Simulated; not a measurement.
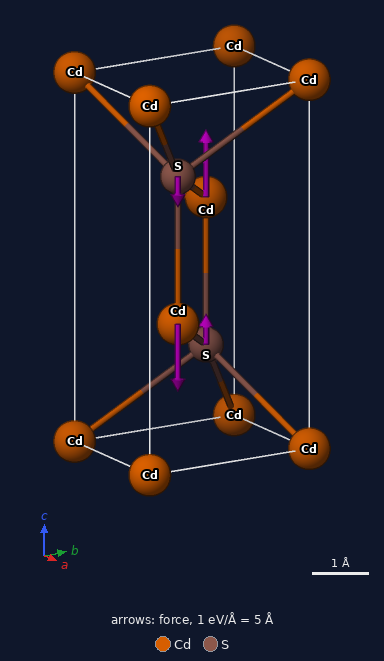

Starting geometry of solid Cd₃S₂ (built on the A-type sesquioxide_164 type) (coarse preliminary run) with the computed forces as purple arrows. The picture is a ball-and-stick view of the cell of the calculation, seen slightly off an axis.

Case: anti-A-type sesquioxide type (P-3m1, No. 164).

Method: DFT PBE, scalar-relativistic, plane waves, PAW.

Input
```yaml
crystal:
  lattice:
    - [4.3530504147, 0.0, 0.0]
    - [-2.1765252073, 3.7698522431, 0.0]
    - [0.0, 0.0, 6.7726393508]
  atoms:
    - { symbol: Cd, position: [0.0, 0.0, 0.0] }
    - { symbol: Cd, position: [0.3333333333, 0.6666666667, 0.645] }
    - { symbol: Cd, position: [0.6666666667, 0.3333333333, 0.355] }
    - { symbol: S, position: [0.3333333333, 0.6666666667, 0.245] }
    - { symbol: S, position: [0.6666666667, 0.3333333333, 0.755] }
basis:
  ecutwfc: 420
kpoints:
  mp_grid: { grid: [6, 6, 4] }
hamiltonian:
  xc: pbe
scf:
  occupations: { method: gaussian, width: 0.1 }
  lower_state_search: "off"
output:
  forces: true
  stress: true
  eigenvalues: true
relax:
  adjacent_minimum: "off"
  f_tol: 0.04
  max_steps: 70
  cell: { stress_tol: 0.4 }
```

Run as
```bash
dft run input.yaml --threads 1 --pin off --max-ram 2560MiB --backend cpu --events-out ev --progress --plain --runs-dir out
```

**Is this structure relaxed? If not, where do the atoms go?**

It isn't relaxed: the largest force vector, on Cd atoms, is 0.25 eV/Å. The final displacements have little in common with the starting forces (cosine between the two patterns 0.27). The largest moves relative to the cell, 0.78 Å, are those of S4 and S5. S5 goes along −c. Largest moves by element: S 0.78 Å, Cd 0.12 Å. Cell: a = b 4.353 → 4.342 Å (−0.3 %), c 6.773 → 9.259 Å (+36.7 %). Volume +36.0 %. Near-neighbour distances that change, for instance: Cd1–S4 3.012 → 3.944 Å, Cd2–S4 2.709 → 2.804 Å, Cd2–S5 2.621 → 2.533 Å. Near contacts open: Cd1–S4 (3.01 → 3.94 Å), Cd1–S5 (3.01 → 3.94 Å). Bond angles that change, for instance: S4–Cd3–S5 106.5° → 98.3°, Cd2–S4–Cd3 73.5° → 81.7°, Cd3–S4–Cd3 112.3° → 118.0°. The space group stays P-3m1 (No. 164). After 10 accepted moves (12 points after the start) the energy has fallen by 0.824 eV per cell of the calculation. The largest force component goes from 0.25 to 0.0019 eV/Å. Pressure: 5.55 GPa at the start and 0.13 GPa at the end. At 2 points the geometry stayed and the basis and grid were re-selected for the new cell (energy shift of 45.9 meV per cell of the calculation at most each time). The run took 46 s on 1 thread of Intel(R) Xeon(R) 6975P-C (Granite Rapids), with other jobs on the host, peak memory 0.47 GiB.
